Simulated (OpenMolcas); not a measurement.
# One shape, several levels: HS (SMILES [SH])

Wanted: a comparison of 6 runs (UHF/3-21G, U-r2SCAN/3-21G, UB3LYP/3-21G, UPBE/3-21G, UPBE0/3-21G, USVWN5/3-21G) of HS. 

The calculation is run with OpenMolcas 26.06.

## 1. Starting point

HS: 2 atoms, total charge 0, spin state doublet. SMILES: `[SH]`. The S1–H2 distance was set to 3.326 Å, away from the relaxed value.

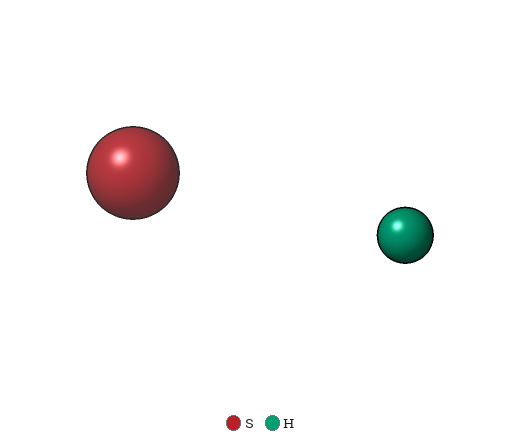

The structure, seen from a chosen angle (sulfur red, hydrogen teal).

## 2. A single-point energy at UHF/3-21G (run 1)

Contents of calc.inp:

```
&GATEWAY
 BasLib
 $CurrDir
 Coord
 2
 bohr
 S      4.29360893    -1.40348636     2.20792010
 H     -1.07338334     0.35086545    -0.55197010
 Basis
 3-21G
 Group
 NoSym

&SEWARD

&SCF
 UHF
 Spin
 2
 Thresholds
 1e-10 1e-07 1e-07 1e-05
 PrOrbitals
 1 1
```

The basis set 3-21G is read from a file made from the Basis Set Exchange's data (not shown).

Command:

```console
export MOLCAS_MEM=1860
pymolcas calc.inp > calc.log
```

The log of the run:

```text
--- Start Module: gateway ---
[...]
--- Stop Module: gateway /rc=_RC_ALL_IS_WELL_ ---
--- Start Module: seward ---
[...]
      Basis functions           15
--- Stop Module: seward /rc=_RC_ALL_IS_WELL_ ---
--- Start Module: scf ---
[...]
       Convergence after  14 Iterations
[...]
::    Total SCF energy                               -396.0481516518
[...]
      Total spin, S                                     0.9112234634
[...]
      Total electronic charge=   17.000000
      Total            charge=   -0.000000
[...]
      Dipole Moment (debye):
      Origin of the operator (angstrom)=    2.1853   -0.7143    1.1238
                   X= -2.9629E-02               Y=  9.6851E-03               Z= -1.5236E-02           Total=  3.4696E-02
      Quadrupole Moment (debye*angstrom):
[...]
--- Stop Module: scf /rc=_RC_ALL_IS_WELL_ ---
[...]
```

Run time: 1.7 s. Hardware: 1 thread of Intel Xeon Platinum 8488C (Sapphire Rapids), shared host; peak memory 0.37 GiB.

## 3. The energy at U-r2SCAN/3-21G (run 2)

Contents of calc.input:

```
* HS Kohn-Sham DFT
>>> EXPORT MOLCAS_PRINT=2

&GATEWAY
 BasLib=$CurrDir
 Coord
 2
 bohr
 S      4.29360893    -1.40348636     2.20792010
 H     -1.07338334     0.35086545    -0.55197010
 Basis=3-21G
 Group=NoSym

&SEWARD
 GridInput
 Grid=UltraFine
 End of Grid

&SCF
 UHF
 Spin=2
 KSDFT=2
 1.0 MGGA_X_R2SCAN
 1.0 MGGA_C_R2SCAN
 Thresholds=1e-10 1e-07 1e-07 1e-05
 PrOrbitals=1 1
```

The basis set 3-21G is read from a file made from the Basis Set Exchange's data (not shown).

Command:

```console
export MOLCAS_MEM=1860
pymolcas calc.input > calc.log
```

The log of the run:

```text
--- Start Module: gateway ---
[...]
--- Stop Module: gateway /rc=_RC_ALL_IS_WELL_ ---
--- Start Module: seward ---
[...]
      Basis functions           15
--- Stop Module: seward /rc=_RC_ALL_IS_WELL_ ---
--- Start Module: scf ---
[...]
       Convergence after  14 Iterations
[...]
::    Total KS-DFT energy                            -396.5874936443
[...]
      Total spin, S                                     0.9143314575
[...]
      Total electronic charge=   17.000000
      Total            charge=   -0.000000
[...]
      Dipole Moment (debye):
      Origin of the operator (angstrom)=    2.1853   -0.7143    1.1238
                   X=  6.2815E-02               Y= -2.0533E-02               Z=  3.2301E-02           Total=  7.3557E-02
      Quadrupole Moment (debye*angstrom):
[...]
--- Stop Module: scf /rc=_RC_ALL_IS_WELL_ ---
[...]
```

It took 4.2 s on 1 thread of Intel Xeon Platinum 8488C (Sapphire Rapids), shared host; peak memory 0.37 GiB.

Runs 3 to 5 aren't shown in full; the table further down has their settings and results.

## 4. The energy at USVWN5/3-21G (run 6)

Contents of calc.inp:

```
>>> EXPORT MOLCAS_PRINT=2

&gateway
  baslib
  $CurrDir
  coord
  2
  bohr
  S      4.29360893    -1.40348636     2.20792010
  H     -1.07338334     0.35086545    -0.55197010
  basis
  3-21G
  group
  NoSym

&seward
  gridinput
  Grid=UltraFine
  End of Grid

&scf
  uhf
  spin
  2
  ksdft
  SVWN5
  thresholds
  1e-10 1e-07 1e-07 1e-05
  prorbitals
  1 1
```

The basis set 3-21G is read from a file made from the Basis Set Exchange's data (not shown).

Command:

```console
export MOLCAS_MEM=1860
pymolcas calc.inp > calc.log
```

The log of the run:

```text
--- Start Module: gateway ---
[...]
--- Stop Module: gateway /rc=_RC_ALL_IS_WELL_ ---
--- Start Module: seward ---
[...]
      Basis functions           15
--- Stop Module: seward /rc=_RC_ALL_IS_WELL_ ---
--- Start Module: scf ---
[...]
       Convergence after  24 Iterations
[...]
::    Total KS-DFT energy                            -395.2311736677
[...]
      Total spin, S                                     0.9143465429
[...]
      Total electronic charge=   17.000000
      Total            charge=   -0.000000
[...]
      Dipole Moment (debye):
      Origin of the operator (angstrom)=    2.1853   -0.7143    1.1238
                   X= -2.1492E+00               Y=  7.0252E-01               Z= -1.1052E+00           Total=  2.5167E+00
      Quadrupole Moment (debye*angstrom):
[...]
--- Stop Module: scf /rc=_RC_ALL_IS_WELL_ ---
[...]
```

Run time: 3.9 s. Hardware: 1 thread of Intel Xeon Platinum 8488C (Sapphire Rapids), shared host; peak memory 0.37 GiB.

## 5. The series

| run | level | integration grid | energy (Eh) | dipole moment (D) | HOMO energy (eV) | LUMO energy (eV) | wall time |
| --- | --- | --- | --- | --- | --- | --- | --- |
| 1 | UHF/3-21G | – | -396.048152 | 0.03 | -9.93 | 0.39 | 1.7 s |
| 2 | U-r2SCAN/3-21G | UltraFine | -396.587494 | 0.07 | -6.06 | -5.29 | 4.2 s |
| 3 | UB3LYP/3-21G | UltraFine | -396.662172 | 0.22 | -6.83 | -4.70 | 4.5 s |
| 4 | UPBE/3-21G | UltraFine | -396.457341 | 0.03 | -5.71 | -5.58 | 3.3 s |
| 5 | UPBE0/3-21G | UltraFine | -396.504159 | 0.19 | -7.10 | -4.29 | 3.6 s |
| 6 | USVWN5/3-21G | UltraFine | -395.231174 | 2.52 | -6.01 | -6.01 | 3.9 s |

## 6. Results

```
                                 quantity          value
                      run 6: total energy  -395.23117 Eh
                     run 6: dipole moment         2.52 D
run 6: HOMO energy (highest over α and β)       -6.01 eV
 run 6: LUMO energy (lowest over α and β)       -6.01 eV
                              run 6: ⟨S²⟩          1.750
```

What this shows: The dipole moment runs from 0.03 D (UPBE/3-21G) to 2.52 D (USVWN5/3-21G). A spread this wide suggests that the runs stand on different electronic states. Totals of different functionals can't be ranked against each other. Spin contamination of the reference: run 6 ⟨S²⟩ = 1.75, run 2 ⟨S²⟩ = 1.75, run 4 ⟨S²⟩ = 1.75, run 1 ⟨S²⟩ = 1.74, run 5 ⟨S²⟩ = 1.72, run 3 ⟨S²⟩ = 1.71. Values this far off mean a mixture of spin states, so those rows aren't the state named. All runs together took 21 s, the longest 4.5 s.
